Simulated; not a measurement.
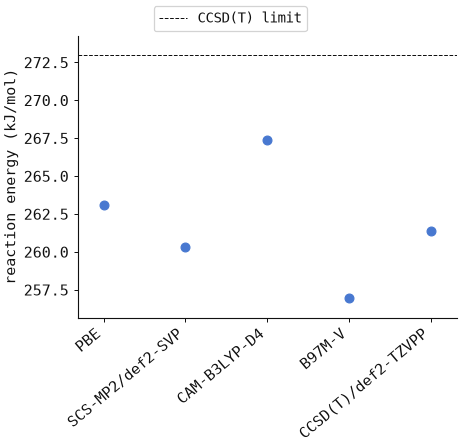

Electronic reaction energy of CH₇SSbSi (C[SiH2][SbH][SH]) → SbH₃S ([SH][SbH2]) + CH₄Si (C[SiH]) [singlet] (SMILES in brackets) at several levels (functionals in def2-TZVPP unless a basis is named), isolated molecules at PBE0-D4 triple-zeta geometries, minima by their frequencies, no zero-point or thermal terms. The line is frozen-core CCSD(T) at the basis limit (MP2 extrapolated from triple and quadruple zeta, plus CCSD(T) less MP2 in a smaller set). No dispersion term is added to PBE. The distance of SCS-MP2/def2-SVP and CCSD(T)/def2-TZVPP to the limit includes basis error. Core potentials past Kr. The limit lies 11.6 kJ/mol from CCSD(T)/def2-TZVPP, so the line itself is uncertain by a part of that.

Which level comes closest to the line (CCSD(T) limit), and which misses most?

Closest CAM-B3LYP-D4 (267.3 kJ/mol), against 273.0 kJ/mol; farthest B97M-V (256.9 kJ/mol).

Give the values.

| level | kJ/mol | less CCSD(T) limit |
| --- | --- | --- |
| PBE | 263.1 | −9.9 |
| SCS-MP2/def2-SVP | 260.3 | −12.7 |
| CAM-B3LYP-D4 | 267.3 | −5.6 |
| B97M-V | 256.9 | −16.0 |
| CCSD(T)/def2-TZVPP | 261.4 | −11.6 |
| CCSD(T) limit | 273.0 | 0.0 |

Known limits of this run: outer-core shells are correlated without core-valence functions, which makes the correlated values less sure; spin-orbit coupling is left out, and with Sb it can shift these values; one conformer of each flexible molecule.
